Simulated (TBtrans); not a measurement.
# Conductance against thickness: layers of Au in Mo(110), on the host's sites

Runs of layers of Au in Mo(110), on the host's sites, by PBEsol in SIESTA and TBtrans, DZP basis; each point is a run of its own. The atoms stand where they were built, without relaxation. Spin–orbit coupling is left out. Both spins are treated alike.

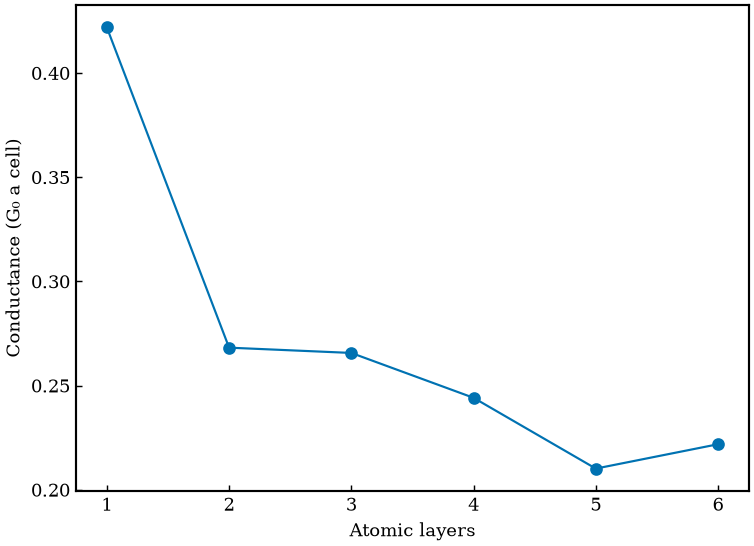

With one layer the conductance is 0.422 G₀ a cell, with six it is 0.222. In the plane the film is squeezed or stretched to the host's lattice.

Values given without a source come from calculations.

Wall times in the study that this comes from, which may hold more runs than are used here (TBtrans, transmission, PBEsol, k-mesh 8×10×2, basis DZP, transverse mesh 16×18), all on 4 MPI ranks of Arm Neoverse V1, shared host:

| formula | atoms | wall time |
| --- | --- | --- |
| Mo13Au | 14 | 95 s |
| Mo6Au | 14 | 95 s |
| Mo13Au3 | 16 | 96 s |
| Mo3Au | 16 | 95 s |
| Mo13Au5 | 18 | 96 s |
| Mo2Au | 18 | 96 s |

Each time is that of one step. Some steps read the files of earlier runs, which need not all be listed here.
